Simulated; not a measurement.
# CmBi: single-point calculation

- system: CmBi (Fm-3m, 2 atoms in the cell)
- method: DFT r2SCAN, scalar-relativistic, plane waves, PAW, spin-polarised

It belongs to a series of runs on one base structure; here: volume × 1.040. Figures and captions count atoms from 1; the log counts them from 0 in places.

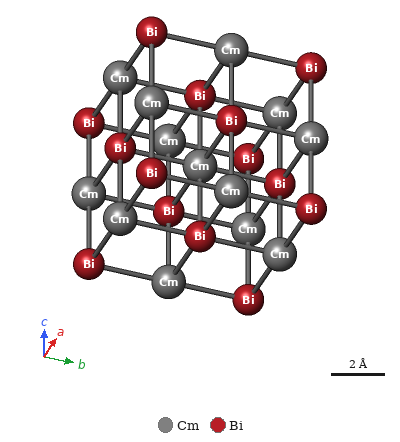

Figure 1. The structure (ball-and-stick view of the cell 4 times as large as that of the calculation, set on its symmetry axes, seen at an oblique angle). Near neighbours in the crystal (not all of them lie inside the picture): Cm has 6 Bi at 3.27 Å; Bi has 6 Cm at 3.27 Å.

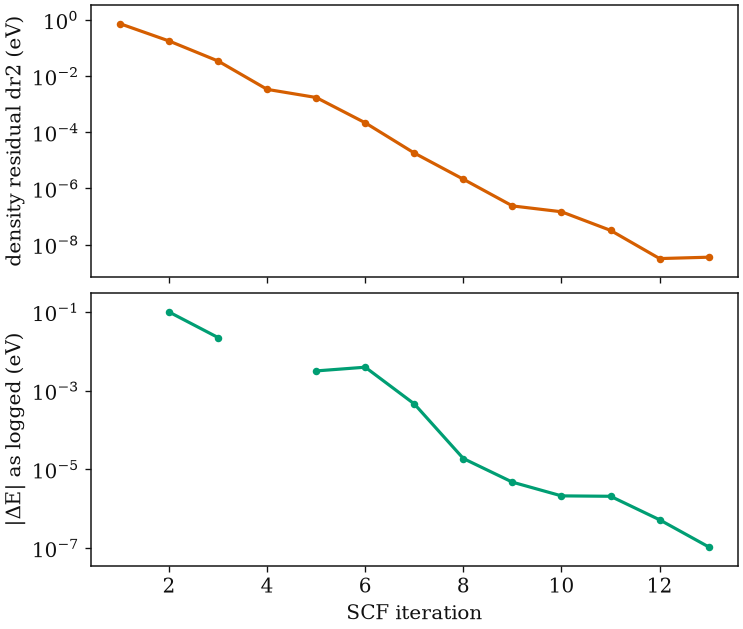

Figure 2. Convergence of the self-consistent field: density residual dr2 and size of the energy change against the SCF iteration. The residual falls almost steadily, with no more than small rises.

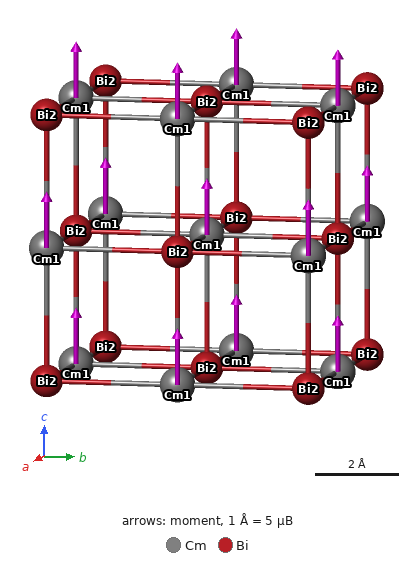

Figure 3. Magnetic moments of the sites as pink arrows (ball-and-stick view of the cell 4 times as large as that of the calculation, set on its symmetry axes, seen slightly off an axis; atoms are numbered from 1 in the order of the input); small moments hardly show. The run is collinear, so the axis drawn is arbitrary. Site moments: Cm1 (6.93 μB); Bi2 (−0.11 μB). They are counted near the atoms and needn't add up to the moment of the cell.

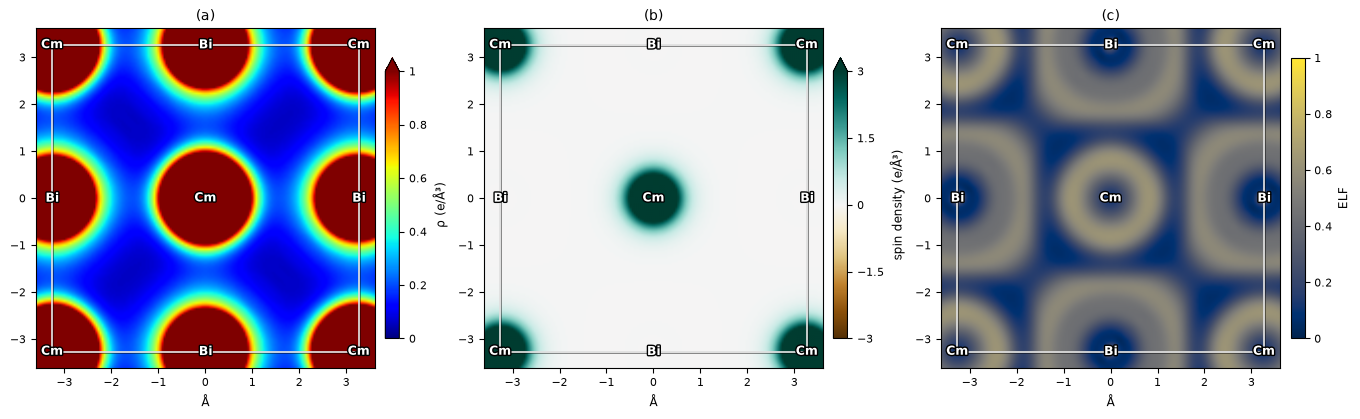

Figure 4. (a) valence pseudo-density; (b) magnetisation density (up minus down); (c) ELF on the (010) plane of the conventional cell. Atoms in the plane: Cm and Bi. Cm–Bi (3.27 Å): ρ is about 0.21 e/Å³ halfway; the ELF is about 0.35 at the midpoint (no localised pair between them). Away from the nuclei the density in this plane falls to 0.06 e/Å³ at its lowest. The strong features right at Cm lie inside the PAW spheres (semicore, d or f shells) and say nothing about bonding. The cell of the calculation (2 atoms) carries 7.0 μB net. The fields are those of the smooth PAW valence density.

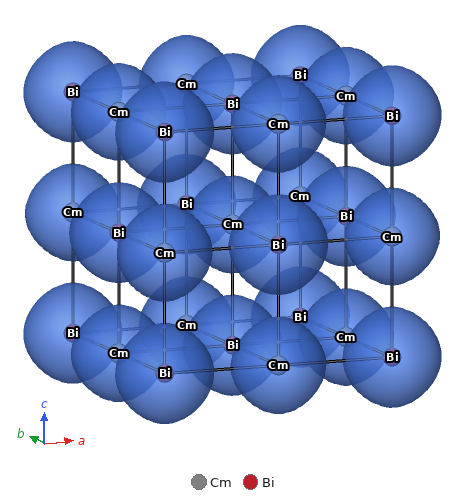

Figure 5. Isosurface of the valence pseudo-density at 0.3 e/Å³ (blue), seen slightly off an axis. Sticks mark near contacts. The outline is the cell set on symmetry axes. At this value the density breaks into separate islands; it holds about 80 % of the electrons treated as valence (semicore included). It is pinched off along the Cm–Bi (3.27 Å) contacts. On the grid the lowest density along these lines, outside the cores, is 0.2 e/Å³ (Cm–Bi, 3.27 Å).

The input and output of the run follow.

The input:
```yaml
crystal:
  lattice:
    - [0.0, 3.2653293775, 3.2653293775]
    - [3.2653293775, 0.0, 3.2653293775]
    - [3.2653293775, 3.2653293775, 0.0]
  atoms:
    - { symbol: Cm, position: [0.5, 0.5, 0.5], spin: 7.61 }
    - { symbol: Bi, position: [0.0, 0.0, 0.0] }
basis:
  ecutwfc: 500
  ecutrho_ratio: 4
kpoints:
  mp_grid: { grid: [10, 10, 10] }
hamiltonian:
  xc: r2scan
scf:
  occupations: { method: gaussian, width: 0.05 }
output:
  forces: true
  stress: true
  eigenvalues: true
  populations: true
  write_density: true
  write_potential: true
  elf: true
  volumetric_format: npy
magnetization:
  spin_polarized: true
```

Launched with:
```bash
dft run input.yaml --threads 2 --pin off --max-ram 2662MiB --backend cpu --events-out ev --progress --plain --runs-dir out
```

What the program printed:
```
Cm: projections on atomic orbitals take those of the free atom [Xe 4f14 5d10] 5f7 6s2 6p6 6d1 7s2, of charge +0.00 (hamiltonian.pseudopotentials.projection_atoms); the dataset's partial waves leave at most 1.5e-4 of an orbital's norm unspanned inside its sphere
Engine: dft, aarch64-unknown-linux-gnu
Pseudopotentials: kind: paw
Pseudopotential: Cm, paw, valence charge 18, recommended cutoff 500 eV (meta_gga), Cm.paw
Pseudopotential: Bi, paw, valence charge 15, recommended cutoff 500 eV (meta_gga), Bi.paw
Functional definition: r2SCAN
  parameter k0 = 0.174
  parameter k1 = 0.065
  parameter a1 = 4.9479
  exchange = r2scan_x(k0 = k0, k1 = k1, a1 = a1)
  correlation = r2scan_c
Crystal: 2 atoms, lattice volume = 69.632 Å³
Basis set: ecut = 500 eV, 1807 PW (Γ), exchange–correlation on 144×144×144 points (64 copies of the dense FFT grid, shifted against one another)
Bands: 25, of which v1, the nominal top of the filled ones, is band 17 counted from 1 (16 counted from 0)
Symmetry: 48 space group operations
Space group: Fm-3m (ITA 225), of the structure as read, at distance tolerance 4.1e-5 Å
Magnetic group: BNS 225.116 (UNI 1618), of the structure as read, at distance tolerance 4.1e-5 Å
k-points: 47 of 1000
Non-local potential: Cm, projectors of the file, l = 0: 3, l = 1: 2, l = 2: 2, l = 3: 3
Non-local potential: Bi, projectors of the file, l = 0: 2, l = 1: 2, l = 2: 2, l = 3: 2
PAW form: soft (Blöchl's): semilocal exchange-correlation on the pseudo side does not see the compensation charge
PAW frozen core: Cm, regenerated for the run's functional (the file was generated under x = pbe(κ = 0.804, μ = 0.2195149727645171), c = pbe(β = 0.06672455060314922))
PAW frozen core: Bi, regenerated for the run's functional (the file was generated under x = pbe(κ = 0.804, μ = 0.2195149727645171), c = pbe(β = 0.06672455060314922))
PAW one-centre angular grid: Cm, 2702 points (default); XC on 160 Gauss nodes
PAW one-centre angular grid: Bi, 590 points (default); XC on 160 Gauss nodes
Initial density: superposition of atomic densities (chi_scale 0.1, normalization cell)
Starting moments: Σ|m| = 7.61 μB on 1 of 2 sites
Initial wavefunctions: pseudopotential atomic-orbital guess
Functional: x = r2scan, c = r2scan; τ floored in thin density (d = 2e-4 eV/Å³)
iter 1 solved again at ethr=2.26e-3 eV; its pass at ethr=3.10e-3 eV (dr2=7.47e-1 eV) is discarded
SCF iter   1: F=—  HF=-28612.213711 eV  |F-HF|=—  |Δ(HF+E_count)|=         —  Δρ=1.69e-2 (↑1.45e-2 ↓1.69e-2)  dr2=7.34e-1  dr2_τ=5.05e-3  dr2_m=6.82e-2  M=7.000 μB ∫|m|=7.236 μB  β_m=1.00  ethr=2.26e-3  ⟨swp⟩=1.0  Hψ=12535  notcnv=0
Mixer restart at iter 1: flushing history
preconditioner: auto → none  [insulator: Δε(μ)=0.057 eV  Ē_g=16.364 eV  σ=0.050 eV  W_gap=0.57  n_scr=14 (ndim 8)  ℏωp=24.8 eV  f_vac=0.000  D(μ)=0.36/eV (n_scr^D=0)  ε∞_Penn≈3.3]
SCF iter   2: F=—  HF=-28612.313144 eV  |F-HF|=—  |Δ(HF+E_count)|=   9.94e-2  Δρ=7.76e-3 (↑7.76e-3 ↓7.61e-3)  dr2=1.78e-1  dr2_τ=1.83e-3  dr2_m=2.77e-3  M=7.000 μB ∫|m|=7.259 μB  β_m=1.00  ethr=2.22e-3  ⟨swp⟩=2.4  Hψ=4231  notcnv=0  κ⁻¹=1.0e0(r=1)
SCF iter   3: F=—  HF=-28612.335401 eV  |F-HF|=—  |Δ(HF+E_count)|=   2.23e-2  Δρ=4.31e-3 (↑3.91e-3 ↓4.31e-3)  dr2=3.44e-2  dr2_τ=5.23e-4  dr2_m=8.53e-4  M=7.000 μB ∫|m|=7.269 μB  β_m=1.00  ethr=5.41e-4  ⟨swp⟩=2.3  Hψ=3731  notcnv=0  defer=41  κ⁻¹=5.0e-2(r=2)
SCF iter   4: F=—  HF=-28612.357597 eV  |F-HF|=—  |Δ(HF+E_count)|=         —  Δρ=1.61e-3 (↑1.61e-3 ↓1.50e-3)  dr2=3.37e-3  dr2_τ=5.61e-5  dr2_m=2.93e-5  M=7.000 μB ∫|m|=7.269 μB  β_m=1.00  ethr=1.04e-4  ⟨swp⟩=2.5  Hψ=4667  notcnv=0  defer=43
Mixer restart at iter 4: flushing history
SCF iter   5: F=—  HF=-28612.360770 eV  |F-HF|=—  |Δ(HF+E_count)|=   3.17e-3  Δρ=1.11e-3 (↑1.11e-3 ↓1.11e-3)  dr2=1.73e-3  dr2_τ=2.76e-5  dr2_m=2.26e-6  M=7.000 μB ∫|m|=7.266 μB  β_m=1.00  ethr=1.02e-5  ⟨swp⟩=1.0  Hψ=2351  notcnv=0  defer=43  κ⁻¹=1.0e0(r=1)
SCF iter   6: F=—  HF=-28612.364712 eV  |F-HF|=—  |Δ(HF+E_count)|=   3.94e-3  Δρ=3.39e-4 (↑3.39e-4 ↓2.97e-4)  dr2=2.17e-4  dr2_τ=3.03e-6  dr2_m=3.16e-6  M=7.000 μB ∫|m|=7.258 μB  β_m=1.00  ethr=5.23e-6  ⟨swp⟩=2.0  Hψ=3152  notcnv=0  defer=43  κ⁻¹=3.3e-2(r=2)
SCF iter   7: F=—  HF=-28612.365172 eV  |F-HF|=—  |Δ(HF+E_count)|=   4.60e-4  Δρ=1.13e-4 (↑7.62e-5 ↓1.13e-4)  dr2=1.82e-5  dr2_τ=3.37e-7  dr2_m=9.46e-7  M=7.000 μB ∫|m|=7.254 μB  β_m=1.00  ethr=6.57e-7  ⟨swp⟩=2.0  Hψ=3321  notcnv=0  defer=43  κ⁻¹=8.8e-3(r=3)
SCF iter   8: F=—  HF=-28612.365191 eV  |F-HF|=—  |Δ(HF+E_count)|=   1.89e-5  Δρ=5.31e-5 (↑3.15e-5 ↓5.31e-5)  dr2=2.13e-6  dr2_τ=1.70e-8  dr2_m=2.33e-7  M=7.000 μB ∫|m|=7.254 μB  β_m=1.00  ethr=5.52e-8  ⟨swp⟩=2.0  Hψ=3882  notcnv=0  defer=43  κ⁻¹=3.0e-3(r=4)
SCF iter   9: F=—  HF=-28612.365196 eV  |F-HF|=—  |Δ(HF+E_count)|=   4.75e-6  Δρ=1.75e-5 (↑1.16e-5 ↓1.75e-5)  dr2=2.39e-7  dr2_τ=4.66e-9  dr2_m=1.53e-8  M=7.000 μB ∫|m|=7.254 μB  β_m=1.00  ethr=6.44e-9  ⟨swp⟩=2.5  Hψ=4005  notcnv=0  defer=43  κ⁻¹=1.3e-4(r=5)
SCF iter  10: F=—  HF=-28612.365198 eV  |F-HF|=—  |Δ(HF+E_count)|=   2.13e-6  Δρ=1.12e-5 (↑8.06e-6 ↓1.12e-5)  dr2=1.48e-7  dr2_τ=1.66e-9  dr2_m=3.54e-9  M=7.000 μB ∫|m|=7.254 μB  β_m=1.00  ethr=7.24e-10  ⟨swp⟩=2.5  Hψ=3752  notcnv=0  defer=43  κ⁻¹=8.0e-6(r=6)
SCF iter  11: F=—  HF=-28612.365200 eV  |F-HF|=—  |Δ(HF+E_count)|=   2.08e-6  Δρ=5.74e-6 (↑2.61e-6 ↓5.74e-6)  dr2=3.22e-8  dr2_τ=4.81e-10  dr2_m=2.32e-9  M=7.000 μB ∫|m|=7.254 μB  β_m=1.00  ethr=4.47e-10  ⟨swp⟩=2.0  Hψ=3900  notcnv=0  defer=43  κ⁻¹=2.6e-6(r=7)
SCF iter  12: F=—  HF=-28612.365201 eV  |F-HF|=—  |Δ(HF+E_count)|=   5.26e-7  Δρ=1.69e-6 (↑9.03e-7 ↓1.69e-6)  dr2=3.19e-9  dr2_τ=4.98e-11  dr2_m=1.51e-10  M=7.000 μB ∫|m|=7.254 μB  β_m=1.00  ethr=9.76e-11  ⟨swp⟩=2.0  Hψ=3903  notcnv=0  defer=43  κ⁻¹=1.1e-6(r=8)
SCF iter  13: F=-28612.365201 eV  HF=-28612.365201 eV  |F-HF|=4.26e-10  |Δ(HF+E_count)|=   1.08e-7  Δρ=1.69e-6 (↑6.50e-7 ↓1.69e-6)  dr2=3.57e-9  dr2_τ=1.13e-11  dr2_m=2.96e-10  M=7.000 μB ∫|m|=7.254 μB  ethr=9.67e-12  ⟨swp⟩=8.3  Hψ=13570  notcnv=0
SCF 1 converged in 13 iterations: F = -28612.365201 eV  dr2 = 3.57e-9
  greatest PAW one-centre occupation: 0.993 electrons in one spin orbital (limit 2), on the Cm atom at site 0 (counted from 0), in its partial waves of l = 0
the search or the solves at the SCF's close seem to have found levels that the self-consistency loop had missed (the run counts 3). By its estimate they hold under 1e-12 electrons; where the run keeps them, the occupations were computed again with them
this state was not tested for a lower state beside it, because the mixer in use, unlike msr1, does not test its closes by its own steps (another_mixer; see scf.mixing.algorithm and scf.lower_state_search)
SCF converged after 13 iterations
Magnetization: 7.0000 μB (20.0000 up, 13.0000 down)
Absolute magnetization: 7.2567 μB (∫|ρ↑−ρ↓|, with the PAW one-centre terms)
Spin contamination: 0.0478 ħ² per cell (⟨S²⟩ above its minimum at these occupations)
Per-site moments (μB) at R_I (Å): [(6.926210506467946, 1.34694836821875), (-0.10791689920078791, 1.34694836821875)]
Free energy (F): -28612.365201 eV
Harris-Foulkes:  -28612.365201 eV  (|F-HF|=4.26e-10)
Internal energy: -28612.364669 eV  (E = F + TS)
E sigma→0 (E₀):  -28612.364935 eV
Entropy (-TS):   -0.000532 eV (-0.266 meV/atom)
Fermi energy:    11.558611 eV
--- Per-component energies (eV) ---
  E_band       = -144.857721
  E_kinetic    = 655.069103
  E_local      = -3521.525123  (includes V_loc(G=0)·N_el)
  E_nonlocal   = 1343.843536
  E_hartree    = 1249.626802
  E_xc         = -303.500644
  E_vxc        = -361.030077  (∫ρ·V_xc dr)
  E_paw        = -24613.807558  (= ΣΔE_a)
  E_vpaw       = -783.408928  (= ΣTr[D̂ρ^β])
  E_aug_tail   = -0.000275  (compensation charges beyond the density's cutoff)
  E_vtau       = 22.943739  (kinetic-family band-sum trace: ∫τ·v_τ [+ j·A + Jᵃ·Aᵃ] dr)
  E_ewald      = -3423.754725
  E_core_change = 1.684215  (= ΣΔE_core)
  E_smearing   = -0.000532  (= −TS)
  E_closure    = 0.000000  (closes the sum)
  Σ components = -28612.365201   (vs F -28612.365201, Δ=0.00e0)
--- Forces (eV/Å), atoms counted from 1 ---
  atom   1  Cm     0.00000000    -0.00000000    -0.00000000
  atom   2  Bi    -0.00000000     0.00000000    -0.00000000
  max |Σ_I F_I| component: 5.77e-29 eV/Å
--- Stress (GPa, compression-positive) ---
       -1.960443      -0.000000       0.000000
       -0.000000      -1.960443      -0.000000
        0.000000       0.000000      -1.960443
  P = ⅓ Tr σ = -1.9604 GPa (-19.604 kbar)
--- Band table (eV; the first three rows and the last of 94) ---
  k-point 0 ↑: bands = ["-42.6644", "-11.8828", "-11.8828", "-11.8828", "-11.1406", "-11.1406", "-11.0856", "-11.0856", "-11.0856", "0.0209", "7.1968", "7.1968", "7.1968", "7.3200", "7.3918", "7.3918", "7.3918", "12.4328", "12.4328", "12.4328", "12.4461", "12.4461", "12.4461", "13.1452", "13.1452"]
  k-point 1 ↑: bands = ["-42.6643", "-11.8995", "-11.8995", "-11.8948", "-11.1229", "-11.1229", "-11.0843", "-11.0843", "-11.0835", "0.1114", "7.1876", "7.2082", "7.2082", "7.3243", "7.3853", "7.3853", "7.3922", "11.0020", "11.5783", "11.5783", "12.6513", "12.6513", "12.6566", "14.0680", "14.0680"]
  k-point 2 ↑: bands = ["-42.6640", "-11.9401", "-11.9401", "-11.9256", "-11.0882", "-11.0882", "-11.0782", "-11.0726", "-11.0726", "0.3621", "7.1620", "7.2414", "7.2414", "7.3358", "7.3692", "7.3692", "7.3932", "9.5593", "10.6957", "10.6957", "12.7917", "12.9821", "12.9821", "15.4049", "15.4049"]
  k-point 46 ↓: bands = ["-38.0949", "-11.1872", "-11.1532", "-11.1039", "-11.0982", "-11.0902", "-8.9422", "-8.9194", "-8.8573", "0.8835", "9.1617", "9.3128", "9.6539", "12.4308", "12.5395", "12.6184", "12.6347", "12.6913", "12.7026", "12.8504", "14.3896", "14.8709", "15.5320", "16.6726", "16.7118"]
--- Löwdin populations: 2 sites ---
  site symbol       q [e]    m [muB]
     0     Cm     17.5474     7.1869
     1     Bi     15.4120    -0.1951
  spilling = 0.001228 (of n_electrons = 33.000000)
```

File populations.tsv:
```
# site	symbol	l	j	q_up	q_dn
# orbitals = lowdin
# n_electrons = 33.000000
# spilling = 0.001228
# projection_atom_Cm: [Xe 4f14 5d10] 5f7 6s2 6p6 6d1 7s2
0	Cm	0_6S	-	0.987705	0.991080
0	Cm	0_7S	-	0.261858	0.224067
0	Cm	1_6P	-	2.991675	2.989043
0	Cm	2_6D	-	1.137590	0.836246
0	Cm	3_5F	-	6.988329	0.139844
1	Bi	0_6S	-	0.815452	0.820148
1	Bi	1_6P	-	1.799413	1.991199
1	Bi	2_5D	-	4.993590	4.992234
```

Summary:

- outcome: converged
- space group (tolerance 0.01 Å): Fm-3m (225)
- electrons treated: 33
- free energy: −28612.3652 eV
- Fermi energy: 11.559 eV
- gap on the k-point mesh: none (metallic)
- net moment of the cell: 7.00 μB
- integrated absolute moment: 7.26 μB
- pressure: −1.96 GPa
- largest force (length of the vector): under 0.001 eV/Å
- hardware: 2 threads of an Arm (aarch64) CPU, shared host
- wall time: 17 s (CPU time 33 s)
- peak memory: 0.69 GiB

Remarks:

The electronic state found may not be the lowest one. Warnings of the run: no lower state was ruled out. Spin–orbit coupling is left out, which matters for Bi and Cm.
